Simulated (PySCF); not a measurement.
# C₃H₉Ga: NMR shifts at several levels of theory

Aim: compute the NMR shifts of C₃H₉Ga (`CC[CH2][GaH2]`) at several levels, and see how far they spread and what each costs.

Programs: PySCF 2.14.0, with density-fitted response routines of our own. Each step states its level of theory. These are calculated values for one molecule in the gas phase, unless marked as measured. Atoms are numbered from 0 throughout.

1 further run of the same task is left out (for a known fault of the program).

## Step 1: The starting structure

13 atoms, charge 0, multiplicity 1; geometry from: PBE0-D3(BJ)/def2-SVP.

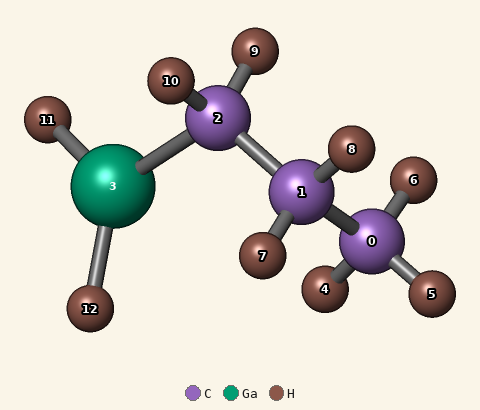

As it starts; carbon purple, gallium teal, hydrogen brown, atoms numbered.

## Step 2: NMR shieldings: HF/pcSseg-2

Job settings and geometry (Å):

```
{"job": {"kind": "nmr", "xc": "HF", "basis": "pcSseg-2", "pop": false}, "charge": 0, "multiplicity": 1}
C     -1.350168     0.280046    -1.014408
C     -0.849230    -0.335003     0.283432
C      0.605197    -0.790916     0.202174
Ga     1.923846     0.650327    -0.102505
H     -0.760288     1.173574    -1.286021
H     -2.402186     0.595928    -0.942834
H     -1.272410    -0.433742    -1.850879
H     -0.963364     0.400098     1.099181
H     -1.500198    -1.185792     0.554009
H      0.734231    -1.567318    -0.572756
H      0.916426    -1.275498     1.147927
H      3.352459     0.336078    -0.690746
H      1.572148     2.135314     0.301705
```

Level: GIAO HF/pcSseg-2 NMR shielding, non-relativistic, gas phase.

The run is started by

```bash
OMP_NUM_THREADS=1 python probes_run.py task.json out
```

The driver reads the jobs from task.json and runs them one after another.

The log of the run:

```text
final grid: 95264 points
cycle   1  E = -2042.0699060485  dE = -3.339e-01  |g| = 6.201e-01  |ddm| = 2.215e+00
cycle   2  E = -2042.1129108930  dE = -4.300e-02  |g| = 4.497e-01  |ddm| = 4.317e-01
cycle   3  E = -2042.1252744069  dE = -1.236e-02  |g| = 7.266e-02  |ddm| = 1.319e-01
cycle   4  E = -2042.1265452435  dE = -1.271e-03  |g| = 9.079e-03  |ddm| = 7.984e-02
cycle   5  E = -2042.1265812567  dE = -3.601e-05  |g| = 2.736e-03  |ddm| = 1.450e-02
cycle   6  E = -2042.1265837303  dE = -2.474e-06  |g| = 6.357e-04  |ddm| = 2.929e-03
cycle   7  E = -2042.1265839346  dE = -2.043e-07  |g| = 1.212e-04  |ddm| = 1.364e-03
cycle   8  E = -2042.1265839446  dE = -9.997e-09  |g| = 3.905e-05  |ddm| = 3.600e-04
cycle   9  E = -2042.1265839453  dE = -7.481e-10  |g| = 1.077e-05  |ddm| = 9.044e-05
converged SCF energy = -2042.1265839453

GIAO shielding tensors (ppm)
atom      isotropic    diamagn.    paramagn.     s11        s22        s33       span
  0 C      170.895     237.746     -66.850    156.867    165.474    190.345     33.478
  1 C      169.920     235.691     -65.770    166.035    166.968    176.758     10.722
  2 C      173.000     236.305     -63.305    150.581    174.317    194.101     43.520
  3 Ga    1355.158    2638.543   -1283.385   1136.862   1397.301   1531.312    394.449
  4 H       31.025      31.002       0.023     26.547     30.767     35.761      9.214
  5 H       30.407      28.164       2.243     26.001     27.193     38.026     12.025
  6 H       30.870      29.359       1.511     26.931     28.844     36.835      9.904
  7 H       30.143      30.634      -0.491     25.976     28.449     36.003     10.026
  8 H       29.968      28.913       1.056     24.516     28.468     36.920     12.404
  9 H       30.875      29.603       1.273     26.388     29.617     36.622     10.234
 10 H       31.406      28.859       2.547     26.336     29.431     38.450     12.114
 11 H       26.198      28.749      -2.552     20.850     21.967     35.776     14.926
 12 H       26.194      29.356      -3.162     21.229     22.612     34.740     13.511
```

Wall time 25 s (1 thread of Arm Neoverse V1, shared host); peak memory 1.2 GiB.

The references, computed at this level on geometries of the same kind, shield at (ppm): 1H TMS 31.68, 13C TMS 191.5, 71Ga GaH4- 1831. Their shielding less the atom's gives the shift. The references are single molecules in the gas phase. Shifts against hydride references such as AlH4− lie on their own scale. Atoms listed in one row are averaged.

```csv
atoms,environment,σ (ppm),δ (ppm)
C1,sp3 CH2,169.9,21.6
C0,methyl carbon,170.9,20.6
C2,sp3 CH2 bonded to Ga,173.0,18.5
"H11, H12",hydrogen on a Ga bonded to C,26.20,5.49
"H7, H8",hydrogen on an sp3 CH2,30.06,1.63
"H4, H5, H6",hydrogen on a methyl carbon,30.77,0.91
"H9, H10",hydrogen on an sp3 CH2 bonded to Ga,31.14,0.54
Ga3,"Ga bonded to C, 2 H",1355,475
```

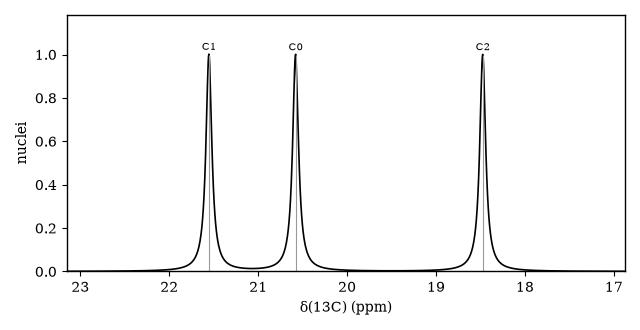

13C lines at the computed shifts, without couplings. Lines are broadened to a width of 0.08 ppm (Lorentzian).

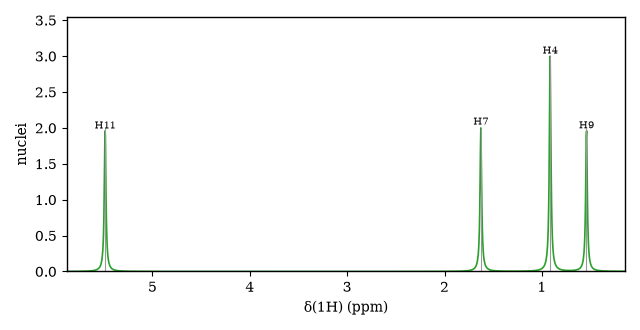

1H lines at the computed shifts, without couplings. Lines are broadened to a width of 0.02 ppm (Lorentzian).

## Step 3: Shielding tensors: LDA/pcSseg-2

Same as in step 2 but for these lines:

```diff
@@ -1,2 +1,2 @@
-{"job": {"kind": "nmr", "xc": "HF", "basis": "pcSseg-2", "pop": false}, "charge": 0, "multiplicity": 1}
+{"job": {"kind": "nmr", "xc": "LDA", "basis": "pcSseg-2", "pop": false}, "charge": 0, "multiplicity": 1}
 C     -1.350168     0.280046    -1.014408
```

With the program's defaults for keys left out, this is: GIAO LDA/pcSseg-2 NMR shielding, non-relativistic, gas phase.

The log of the run:

```text
coarse grid: 45208 points
cycle   1  E = -2040.2676286417  dE = -4.919e-01  |g| = 1.667e+00  |ddm| = 2.431e+00
cycle   2  E = -2039.6703907678  dE =  5.972e-01  |g| = 2.780e+00  |ddm| = 1.640e+00
cycle   3  E = -2040.4837738817  dE = -8.134e-01  |g| = 2.262e-01  |ddm| = 1.305e+00
cycle   4  E = -2040.4912693345  dE = -7.495e-03  |g| = 1.629e-01  |ddm| = 2.999e-01
cycle   5  E = -2040.4976964603  dE = -6.427e-03  |g| = 2.399e-02  |ddm| = 1.196e-01
cycle   6  E = -2040.4978254670  dE = -1.290e-04  |g| = 5.610e-03  |ddm| = 2.528e-02
cycle   7  E = -2040.4978324033  dE = -6.936e-06  |g| = 2.316e-03  |ddm| = 5.552e-03
final grid: 95264 points
cycle   8  E = -2040.4977928626  dE =  1.882e-06  |g| = 3.850e-03  |ddm| = 5.633e-03
cycle   9  E = -2040.4977862673  dE =  6.595e-06  |g| = 6.719e-03  |ddm| = 6.221e-03
cycle  10  E = -2040.4977962162  dE = -9.949e-06  |g| = 4.574e-04  |ddm| = 3.945e-03
cycle  11  E = -2040.4977962571  dE = -4.094e-08  |g| = 9.627e-05  |ddm| = 3.090e-04
cycle  12  E = -2040.4977962596  dE = -2.486e-09  |g| = 1.037e-05  |ddm| = 8.632e-05
cycle  13  E = -2040.4977962596  dE = -2.910e-11  |g| = 2.388e-06  |ddm| = 1.009e-05
converged SCF energy = -2040.4977962596

GIAO shielding tensors (ppm)
atom      isotropic    diamagn.    paramagn.     s11        s22        s33       span
  0 C      158.280     241.985     -83.705    138.179    152.410    184.251     46.072
  1 C      154.461     239.117     -84.657    146.286    151.861    165.234     18.948
  2 C      142.126     240.723     -98.597    106.344    151.341    168.692     62.348
  3 Ga     839.270    2637.919   -1798.648    413.540    790.366   1313.906    900.366
  4 H       30.020      29.753       0.267     26.071     29.644     34.344      8.273
  5 H       29.470      28.530       0.940     25.248     26.440     36.721     11.473
  6 H       29.919      29.004       0.915     26.506     27.981     35.270      8.764
  7 H       28.660      29.762      -1.102     24.803     27.518     33.659      8.856
  8 H       28.729      29.093      -0.363     23.528     27.587     35.073     11.546
  9 H       28.928      29.031      -0.103     25.015     28.758     33.011      7.996
 10 H       29.803      28.459       1.345     24.969     28.499     35.942     10.973
 11 H       23.306      27.113      -3.807     17.862     20.368     31.686     13.824
 12 H       23.309      27.308      -3.999     18.279     21.070     30.577     12.298
```

Run time: 48 s. Hardware: 1 thread of Arm Neoverse V1, shared host; peak memory 1.1 GiB.

This run: δ C2 38.2, C1 25.8, C0 22.0, Ga3 822, H11 7.46, H7 2.08 ppm (means over like atoms).

## Step 4: Nuclear shieldings: PBE/pcSseg-2

Same as in step 3 but for these lines:

```diff
@@ -1,2 +1,2 @@
-{"job": {"kind": "nmr", "xc": "LDA", "basis": "pcSseg-2", "pop": false}, "charge": 0, "multiplicity": 1}
+{"job": {"kind": "nmr", "xc": "PBE", "basis": "pcSseg-2", "pop": false}, "charge": 0, "multiplicity": 1}
 C     -1.350168     0.280046    -1.014408
```

Level: GIAO PBE/pcSseg-2 NMR shielding, non-relativistic, gas phase.

The log of the run:

```text
coarse grid: 45208 points
cycle   1  E = -2043.9837031170  dE = -5.033e-01  |g| = 1.552e+00  |ddm| = 2.317e+00
cycle   2  E = -2043.4940745925  dE =  4.896e-01  |g| = 2.567e+00  |ddm| = 1.566e+00
cycle   3  E = -2044.1808269077  dE = -6.868e-01  |g| = 1.856e-01  |ddm| = 1.195e+00
cycle   4  E = -2044.1852118853  dE = -4.385e-03  |g| = 1.375e-01  |ddm| = 2.515e-01
cycle   5  E = -2044.1899201748  dE = -4.708e-03  |g| = 1.916e-02  |ddm| = 1.048e-01
cycle   6  E = -2044.1900049893  dE = -8.481e-05  |g| = 4.357e-03  |ddm| = 1.872e-02
cycle   7  E = -2044.1900089960  dE = -4.007e-06  |g| = 1.840e-03  |ddm| = 4.081e-03
final grid: 95264 points
cycle   8  E = -2044.1899900236  dE =  9.742e-07  |g| = 2.886e-03  |ddm| = 5.593e-03
cycle   9  E = -2044.1899865758  dE =  3.448e-06  |g| = 4.754e-03  |ddm| = 4.757e-03
cycle  10  E = -2044.1899920318  dE = -5.456e-06  |g| = 3.136e-04  |ddm| = 3.011e-03
cycle  11  E = -2044.1899920556  dE = -2.385e-08  |g| = 6.597e-05  |ddm| = 2.455e-04
cycle  12  E = -2044.1899920569  dE = -1.301e-09  |g| = 1.008e-05  |ddm| = 6.283e-05
cycle  13  E = -2044.1899920570  dE = -1.546e-11  |g| = 3.294e-06  |ddm| = 7.676e-06
converged SCF energy = -2044.1899920570

GIAO shielding tensors (ppm)
atom      isotropic    diamagn.    paramagn.     s11        s22        s33       span
  0 C      156.979     241.692     -84.713    138.606    150.907    181.423     42.817
  1 C      152.464     238.874     -86.410    144.994    149.598    162.800     17.806
  2 C      145.514     239.915     -94.401    114.647    152.035    169.860     55.214
  3 Ga     969.639    2638.465   -1668.827    603.956    960.959   1344.002    740.046
  4 H       30.430      30.582      -0.152     26.577     30.158     34.555      7.978
  5 H       29.862      28.415       1.448     25.794     26.922     36.871     11.077
  6 H       30.333      29.424       0.909     27.007     28.447     35.544      8.537
  7 H       29.168      30.279      -1.111     25.443     28.034     34.026      8.584
  8 H       29.149      29.044       0.106     24.086     28.030     35.332     11.246
  9 H       29.563      29.410       0.153     25.694     29.255     33.740      8.047
 10 H       30.292      28.663       1.628     25.593     28.978     36.304     10.711
 11 H       24.237      27.921      -3.684     18.712     21.093     32.907     14.194
 12 H       24.267      28.376      -4.109     19.180     21.768     31.855     12.675
```

It took 55 s on 1 thread of Arm Neoverse V1, shared host; peak memory 1.2 GiB.

Key values: δ C2 33.9, C1 26.9, C0 22.4, Ga3 707, H11 6.93, H7 2.02 ppm (means over like atoms).

## Step 5: Nuclear shieldings: BLYP/pcSseg-2

Same as in step 4 but for these lines:

```diff
@@ -1,2 +1,2 @@
-{"job": {"kind": "nmr", "xc": "PBE", "basis": "pcSseg-2", "pop": false}, "charge": 0, "multiplicity": 1}
+{"job": {"kind": "nmr", "xc": "BLYP", "basis": "pcSseg-2", "pop": false}, "charge": 0, "multiplicity": 1}
 C     -1.350168     0.280046    -1.014408
```

Method: GIAO BLYP/pcSseg-2 NMR shielding, non-relativistic, gas phase.

The log of the run:

```text
coarse grid: 45208 points
cycle   1  E = -2044.4320861551  dE = -4.854e-01  |g| = 1.596e+00  |ddm| = 2.305e+00
cycle   2  E = -2043.8725228420  dE =  5.596e-01  |g| = 2.680e+00  |ddm| = 1.673e+00
cycle   3  E = -2044.6434049886  dE = -7.709e-01  |g| = 2.039e-01  |ddm| = 1.298e+00
cycle   4  E = -2044.6491828845  dE = -5.778e-03  |g| = 1.565e-01  |ddm| = 2.855e-01
cycle   5  E = -2044.6551168934  dE = -5.934e-03  |g| = 2.138e-02  |ddm| = 1.176e-01
cycle   6  E = -2044.6552274925  dE = -1.106e-04  |g| = 5.046e-03  |ddm| = 2.197e-02
cycle   7  E = -2044.6552326893  dE = -5.197e-06  |g| = 2.174e-03  |ddm| = 4.633e-03
final grid: 95264 points
cycle   8  E = -2044.6551849863  dE =  1.621e-06  |g| = 3.536e-03  |ddm| = 5.963e-03
cycle   9  E = -2044.6551794043  dE =  5.582e-06  |g| = 5.988e-03  |ddm| = 5.993e-03
cycle  10  E = -2044.6551879826  dE = -8.578e-06  |g| = 3.721e-04  |ddm| = 3.807e-03
cycle  11  E = -2044.6551880150  dE = -3.241e-08  |g| = 7.925e-05  |ddm| = 2.827e-04
cycle  12  E = -2044.6551880169  dE = -1.854e-09  |g| = 1.101e-05  |ddm| = 7.603e-05
cycle  13  E = -2044.6551880169  dE = -2.501e-11  |g| = 2.954e-06  |ddm| = 8.208e-06
converged SCF energy = -2044.6551880169

GIAO shielding tensors (ppm)
atom      isotropic    diamagn.    paramagn.     s11        s22        s33       span
  0 C      152.018     238.936     -86.919    133.476    145.691    176.886     43.410
  1 C      146.575     236.098     -89.522    138.852    143.681    157.193     18.341
  2 C      138.995     238.213     -99.218    107.273    145.927    163.783     56.510
  3 Ga     942.721    2637.717   -1694.996    560.224    939.135   1328.803    768.579
  4 H       30.589      30.345       0.244     26.913     30.377     34.477      7.565
  5 H       30.021      28.871       1.150     26.130     27.205     36.729     10.599
  6 H       30.500      29.551       0.948     27.332     28.689     35.479      8.147
  7 H       29.361      30.205      -0.844     25.822     28.341     33.920      8.098
  8 H       29.321      29.361      -0.040     24.447     28.323     35.195     10.748
  9 H       29.757      29.617       0.140     26.078     29.589     33.604      7.527
 10 H       30.485      29.016       1.470     26.003     29.358     36.095     10.092
 11 H       24.421      27.950      -3.529     18.896     21.308     33.057     14.161
 12 H       24.467      28.272      -3.805     19.378     21.994     32.029     12.651
```

Run time: 56 s. Hardware: 1 thread of Arm Neoverse V1, shared host; peak memory 1.2 GiB.

This run: δ C2 36.0, C1 28.4, C0 23.0, Ga3 718, H11 6.93, H7 2.03 ppm (means over like atoms).

## Step 6: Nuclear shieldings: BP86/pcSseg-2

Same as in step 5 but for these lines:

```diff
@@ -1,2 +1,2 @@
-{"job": {"kind": "nmr", "xc": "BLYP", "basis": "pcSseg-2", "pop": false}, "charge": 0, "multiplicity": 1}
+{"job": {"kind": "nmr", "xc": "BP86", "basis": "pcSseg-2", "pop": false}, "charge": 0, "multiplicity": 1}
 C     -1.350168     0.280046    -1.014408
```

With the program's defaults for keys left out, this is: GIAO BP86/pcSseg-2 NMR shielding, non-relativistic, gas phase.

The log of the run:

```text
coarse grid: 45208 points
cycle   1  E = -2044.7224096352  dE = -4.989e-01  |g| = 1.548e+00  |ddm| = 2.300e+00
cycle   2  E = -2044.2453869055  dE =  4.770e-01  |g| = 2.561e+00  |ddm| = 1.530e+00
cycle   3  E = -2044.9181304546  dE = -6.727e-01  |g| = 1.800e-01  |ddm| = 1.162e+00
cycle   4  E = -2044.9221036958  dE = -3.973e-03  |g| = 1.316e-01  |ddm| = 2.409e-01
cycle   5  E = -2044.9264723633  dE = -4.369e-03  |g| = 1.913e-02  |ddm| = 1.012e-01
cycle   6  E = -2044.9265548097  dE = -8.245e-05  |g| = 4.380e-03  |ddm| = 1.791e-02
cycle   7  E = -2044.9265590173  dE = -4.208e-06  |g| = 1.729e-03  |ddm| = 3.963e-03
final grid: 95264 points
cycle   8  E = -2044.9265210728  dE =  7.300e-07  |g| = 2.675e-03  |ddm| = 5.487e-03
cycle   9  E = -2044.9265181618  dE =  2.911e-06  |g| = 4.361e-03  |ddm| = 4.394e-03
cycle  10  E = -2044.9265228009  dE = -4.639e-06  |g| = 3.078e-04  |ddm| = 2.770e-03
cycle  11  E = -2044.9265228239  dE = -2.301e-08  |g| = 6.254e-05  |ddm| = 2.375e-04
cycle  12  E = -2044.9265228251  dE = -1.190e-09  |g| = 9.661e-06  |ddm| = 6.078e-05
cycle  13  E = -2044.9265228251  dE = -8.640e-12  |g| = 3.637e-06  |ddm| = 6.705e-06
converged SCF energy = -2044.9265228251

GIAO shielding tensors (ppm)
atom      isotropic    diamagn.    paramagn.     s11        s22        s33       span
  0 C      156.596     241.509     -84.913    138.379    150.727    180.681     42.302
  1 C      152.324     238.718     -86.394    144.842    149.558    162.573     17.732
  2 C      145.061     240.125     -95.063    114.315    151.768    169.101     54.786
  3 Ga     951.415    2638.393   -1686.977    574.642    942.821   1336.783    762.140
  4 H       30.484      30.560      -0.076     26.659     30.214     34.581      7.922
  5 H       29.917      28.590       1.327     25.879     26.992     36.881     11.003
  6 H       30.380      29.493       0.886     27.064     28.512     35.562      8.498
  7 H       29.226      30.349      -1.123     25.530     28.090     34.059      8.529
  8 H       29.227      29.225       0.002     24.207     28.112     35.362     11.155
  9 H       29.607      29.536       0.071     25.750     29.321     33.751      8.001
 10 H       30.329      28.826       1.502     25.660     29.036     36.290     10.630
 11 H       24.223      27.891      -3.668     18.697     21.107     32.864     14.168
 12 H       24.254      28.275      -4.021     19.167     21.766     31.828     12.660
```

It took 55 s on 1 thread of Arm Neoverse V1, shared host; peak memory 1.2 GiB.

Key values: δ C2 34.1, C1 26.8, C0 22.6, Ga3 713, H11 7.00, H7 2.01 ppm (means over like atoms).

## Step 7: NMR shieldings: OPBE/pcSseg-2

Same as in step 6 but for these lines:

```diff
@@ -1,2 +1,2 @@
-{"job": {"kind": "nmr", "xc": "BP86", "basis": "pcSseg-2", "pop": false}, "charge": 0, "multiplicity": 1}
+{"job": {"kind": "nmr", "xc": "OPBE", "basis": "pcSseg-2", "pop": false}, "charge": 0, "multiplicity": 1}
 C     -1.350168     0.280046    -1.014408
```

Method: GIAO OPBE/pcSseg-2 NMR shielding, non-relativistic, gas phase.

The log of the run:

```text
coarse grid: 45208 points
cycle   1  E = -2045.0104459813  dE = -5.859e-01  |g| = 1.160e+00  |ddm| = 2.345e+00
cycle   2  E = -2044.7359853293  dE =  2.745e-01  |g| = 1.831e+00  |ddm| = 1.359e+00
cycle   3  E = -2045.1406265378  dE = -4.046e-01  |g| = 1.548e-01  |ddm| = 9.839e-01
cycle   4  E = -2045.1441032071  dE = -3.477e-03  |g| = 7.541e-02  |ddm| = 1.634e-01
cycle   5  E = -2045.1455273352  dE = -1.424e-03  |g| = 1.576e-02  |ddm| = 6.123e-02
cycle   6  E = -2045.1455802497  dE = -5.291e-05  |g| = 3.684e-03  |ddm| = 1.306e-02
cycle   7  E = -2045.1455830776  dE = -2.828e-06  |g| = 1.554e-03  |ddm| = 3.383e-03
final grid: 95264 points
cycle   8  E = -2045.1456096167  dE =  5.201e-07  |g| = 2.476e-03  |ddm| = 6.356e-03
cycle   9  E = -2045.1456074654  dE =  2.151e-06  |g| = 4.042e-03  |ddm| = 4.083e-03
cycle  10  E = -2045.1456109751  dE = -3.510e-06  |g| = 2.769e-04  |ddm| = 2.540e-03
cycle  11  E = -2045.1456109913  dE = -1.622e-08  |g| = 3.515e-05  |ddm| = 1.775e-04
cycle  12  E = -2045.1456109917  dE = -3.647e-10  |g| = 8.611e-06  |ddm| = 4.235e-05
converged SCF energy = -2045.1456109917

GIAO shielding tensors (ppm)
atom      isotropic    diamagn.    paramagn.     s11        s22        s33       span
  0 C      163.113     245.340     -82.227    147.020    156.988    185.331     38.311
  1 C      158.789     242.064     -83.275    152.036    155.872    168.459     16.423
  2 C      157.098     240.750     -83.651    132.186    160.448    178.662     46.476
  3 Ga    1094.642    2641.378   -1546.736    807.793   1106.329   1369.804    562.011
  4 H       30.499      31.424      -0.925     26.416     30.238     34.844      8.427
  5 H       29.958      27.612       2.346     25.774     26.921     37.180     11.406
  6 H       30.409      29.462       0.947     26.899     28.471     35.857      8.958
  7 H       29.285      30.604      -1.319     25.392     27.991     34.472      9.080
  8 H       29.221      28.454       0.767     24.000     27.945     35.717     11.717
  9 H       29.816      29.136       0.681     25.721     29.153     34.575      8.854
 10 H       30.419      28.125       2.294     25.565     28.822     36.871     11.306
 11 H       24.775      28.475      -3.700     19.228     21.333     33.764     14.536
 12 H       24.828      29.449      -4.622     19.749     21.977     32.757     13.009
```

Wall time 53 s (1 thread of Arm Neoverse V1, shared host); peak memory 1.2 GiB.

Key values: δ C2 27.3, C1 25.6, C0 21.3, Ga3 601, H11 6.40, H7 1.95 ppm (means over like atoms).

## Step 8: Shielding tensors: KT2/pcSseg-2

Same as in step 7 but for these lines:

```diff
@@ -1,2 +1,2 @@
-{"job": {"kind": "nmr", "xc": "OPBE", "basis": "pcSseg-2", "pop": false}, "charge": 0, "multiplicity": 1}
+{"job": {"kind": "nmr", "xc": "KT2", "basis": "pcSseg-2", "pop": false}, "charge": 0, "multiplicity": 1}
 C     -1.350168     0.280046    -1.014408
```

With the program's defaults for keys left out, this is: GIAO KT2/pcSseg-2 NMR shielding, non-relativistic, gas phase.

The log of the run:

```text
coarse grid: 45208 points
cycle   1  E = -2054.7855959346  dE = -5.383e-01  |g| = 8.625e-01  |ddm| = 2.279e+00
cycle   2  E = -2054.5473807356  dE =  2.382e-01  |g| = 1.412e+00  |ddm| = 1.253e+00
cycle   3  E = -2054.8909726139  dE = -3.436e-01  |g| = 1.410e-01  |ddm| = 9.170e-01
cycle   4  E = -2054.8947596024  dE = -3.787e-03  |g| = 6.629e-02  |ddm| = 1.601e-01
cycle   5  E = -2054.8958797883  dE = -1.120e-03  |g| = 1.629e-02  |ddm| = 5.635e-02
cycle   6  E = -2054.8959367226  dE = -5.693e-05  |g| = 3.803e-03  |ddm| = 1.314e-02
cycle   7  E = -2054.8959398392  dE = -3.117e-06  |g| = 1.316e-03  |ddm| = 3.330e-03
final grid: 95264 points
cycle   8  E = -2054.8959061494  dE =  3.581e-07  |g| = 2.215e-03  |ddm| = 4.768e-03
cycle   9  E = -2054.8959044890  dE =  1.660e-06  |g| = 3.891e-03  |ddm| = 3.502e-03
cycle  10  E = -2054.8959070220  dE = -2.533e-06  |g| = 2.240e-04  |ddm| = 2.173e-03
cycle  11  E = -2054.8959070338  dE = -1.176e-08  |g| = 3.921e-05  |ddm| = 1.593e-04
cycle  12  E = -2054.8959070343  dE = -4.784e-10  |g| = 8.198e-06  |ddm| = 4.327e-05
converged SCF energy = -2054.8959070343

GIAO shielding tensors (ppm)
atom      isotropic    diamagn.    paramagn.     s11        s22        s33       span
  0 C      159.800     241.705     -81.905    141.072    154.025    184.304     43.232
  1 C      155.138     239.172     -84.034    147.725    151.989    165.699     17.973
  2 C      148.677     240.770     -92.093    117.709    155.328    172.993     55.284
  3 Ga    1026.774    2643.053   -1616.279    663.777   1015.210   1401.336    737.558
  4 H       30.445      30.786      -0.341     26.636     30.108     34.592      7.956
  5 H       29.816      28.191       1.626     25.708     26.882     36.859     11.151
  6 H       30.328      29.446       0.882     26.998     28.423     35.563      8.565
  7 H       29.138      30.416      -1.279     25.398     28.017     33.998      8.601
  8 H       29.099      28.950       0.148     24.014     27.994     35.288     11.274
  9 H       29.524      29.613      -0.089     25.637     29.198     33.738      8.101
 10 H       30.235      28.778       1.457     25.491     28.935     36.281     10.790
 11 H       24.267      27.877      -3.611     18.865     21.172     32.763     13.899
 12 H       24.276      28.238      -3.962     19.289     21.833     31.706     12.417
```

Wall time 53 s (1 thread of Arm Neoverse V1, shared host); peak memory 1.2 GiB.

In short: δ C2 33.6, C1 27.1, C0 22.5, Ga3 693, H11 6.91, H7 2.06 ppm (means over like atoms).

[end of part 1 of 2]
